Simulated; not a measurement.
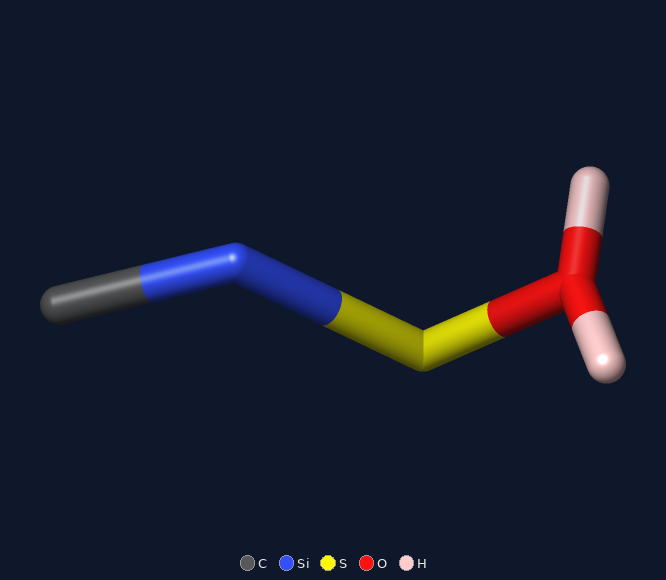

The structure as it stands in the input.

The calculation was set up as follows.

```yaml
crystal:
  periodic: [false, false, false]
  atoms:
    - {symbol: C, position_ang: [0.564520, -0.251508, -2.043549]}
    - {symbol: Si, position_ang: [0.641076, 0.225013, -0.466411]}
    - {symbol: S, position_ang: [-0.772389, -0.630965, 0.867060]}
    - {symbol: O, position_ang: [-0.374089, 0.092222, 2.310770]}
    - {symbol: H, position_ang: [0.291960, -0.529739, 2.643101]}
    - {symbol: H, position_ang: [-0.932195, 0.872267, 2.406727]}
basis:
  gaussian: {orbitals: def2-SVP}
hamiltonian: {xc: pbe, dispersion: d4}
relax: {f_tol: 0.03, max_steps: 250}
```

It was started with:

```sh
dft run in.yaml --threads 2 --pin off --events-out ev --progress --plain --max-ram 4352MiB
```

Result (its end):

```
mean field -21802.95461530 eV, -801.2438035390 hartree, gradient 5.9e-6 eV, S^2 0.000000; 6 other end points of the search recorded, 0 dependent functions left out
the calculation of the forces begins
reference -21802.95464162 eV, -801.2438045062 hartree; 23, 23 occupied and 51, 51 virtual orbitals, 818 factors
Total energy: -21803.08959921 eV, -801.2487641059 hartree
Atom 0 at     0.876094    -0.077304    -2.475823 Å, force     0.002655     0.000724    -0.005740 eV/Å
Atom 1 at     0.467915    -0.007733    -0.753308 Å, force     0.013875     0.009431    -0.012601 eV/Å
Atom 2 at    -0.917809    -0.847711     0.437366 Å, force    -0.016179    -0.011941     0.011255 eV/Å
Atom 3 at    -0.632575     0.009104     2.994158 Å, force     0.004468     0.004969     0.004267 eV/Å
Atom 4 at     0.315413    -0.208369     2.897529 Å, force    -0.002235    -0.003483     0.001925 eV/Å
Atom 5 at    -0.690155     0.909304     2.617776 Å, force    -0.002584     0.000300     0.000894 eV/Å
Dipole moment:     0.242501     0.371106     0.640675 e Å
```

Time and hardware: the run behind this (6 atoms in its input) took 13 s on 2 threads of Arm Neoverse V2. The host was shared, and the program was a development build.
